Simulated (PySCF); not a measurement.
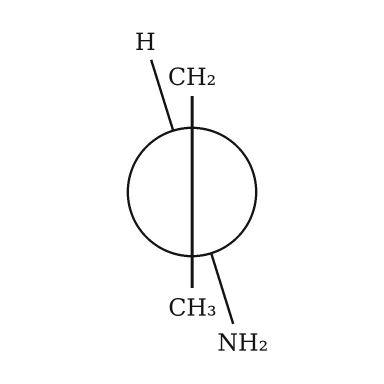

A Newman projection along the C–B bond, carbon in front; angles are drawn as computed, but eclipsed bonds slightly apart. The geometry was computed by an optimisation with GFN2-xTB. No frequency run is at hand to confirm it as a minimum.

Which molecule is it?

Answer. C3H8BN, C=C(C)BN

What is the torsion angle from the front CH3 to the back NH2? The sign is positive where the front bond must turn clockwise to cover the back bond.

Answer. −1°, synperiplanar (eclipsed).

The PBE0/pcSseg-1 NMR shielding run behind this (13 atoms in its input) took 8.3 s of wall time on one thread (processor not recorded).
